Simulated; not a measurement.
# Layer-resolved density of states of AlN (10-10), 8 units

The density of states of AlN (10-10), 8 units, projected onto the atoms of each layer (PBEsol, 8 × 6 k-points in the plane). Symbols along the top name the layers, the dashed line is the valence edge. The brightest or darkest 1 % of values share one colour.

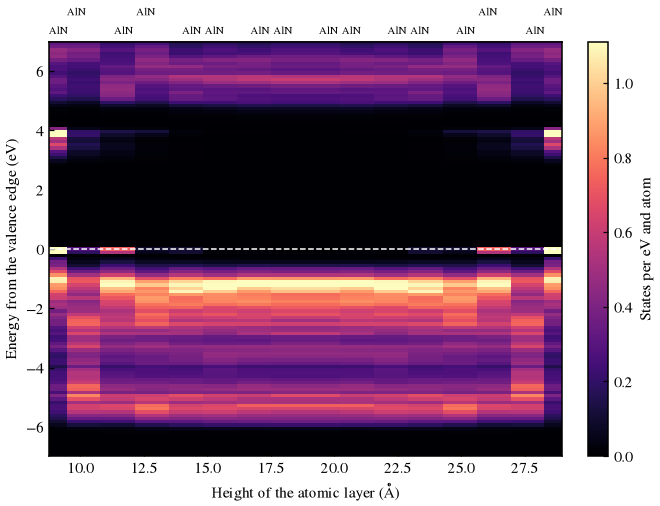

On this mesh of k-points the gap is 2.82 eV, and no layer has states in it. The sheet is a model: the run doesn't tell whether it can be made.

Unless a measurement is named, the values are calculated.

Cost of the run (SCF and DOS, PBEsol, AlN, 32 atoms, k-mesh 8×6×1, cutoff 420 eV): 76 s of wall time on 4 threads of Arm Neoverse V1, shared host.
